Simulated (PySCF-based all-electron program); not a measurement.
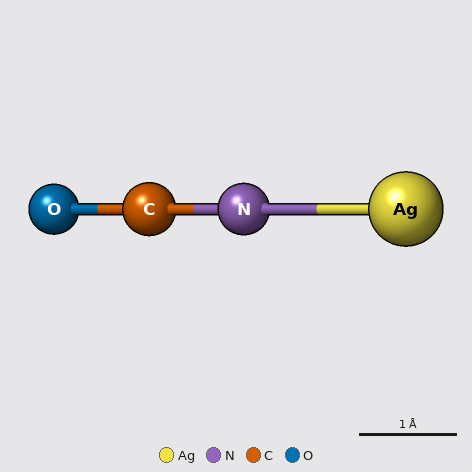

Figure drawn from computed geometries-based all-electron program.

Charge 0, singlet. Geometry: a fixed input geometry, not necessarily a minimum.

### Give the formula.

CAgNO, 4 atoms: 1 carbon, 1 silver, 1 nitrogen and 1 oxygen.

### How many bonds of each kind are drawn?

1 Ag–N, 1 C–N, 1 C–O. Sticks follow a distance rule.
